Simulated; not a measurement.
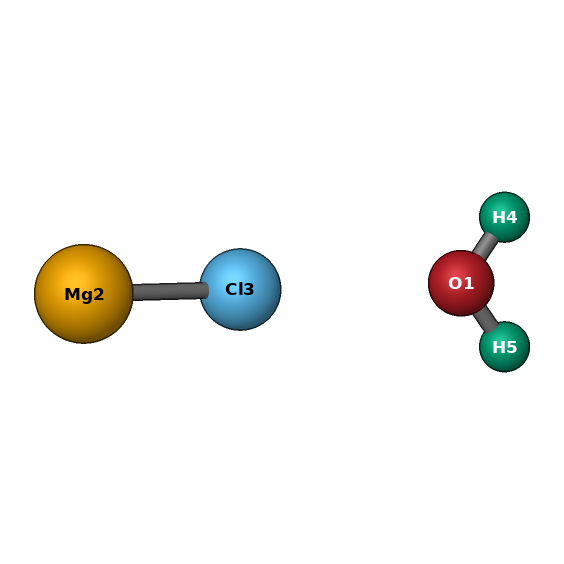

The questions are on Mulliken charges. State: charge +1, singlet. Computed geometry: PBE0-D4/def2-TZVP optimisation. No frequency run is at hand to confirm it as a minimum. Level of theory: RKS PBE0-D4/def2-TZVP.

Give the Mulliken charges atom by atom.

| atom | value (e) |
| --- | --- |
| O1 | −0.67 |
| Mg2 | 1.19 |
| Cl3 | −0.20 |
| H4 | 0.34 |
| H5 | 0.34 |

Mulliken values depend strongly on the basis set and can even reverse the polarity of a bond.

The PBE0-D4/def2-TZVP run behind this (5 atoms in its input) took 23 s on 2 threads of Arm Neoverse V2. The host was shared, and the program was a development build.
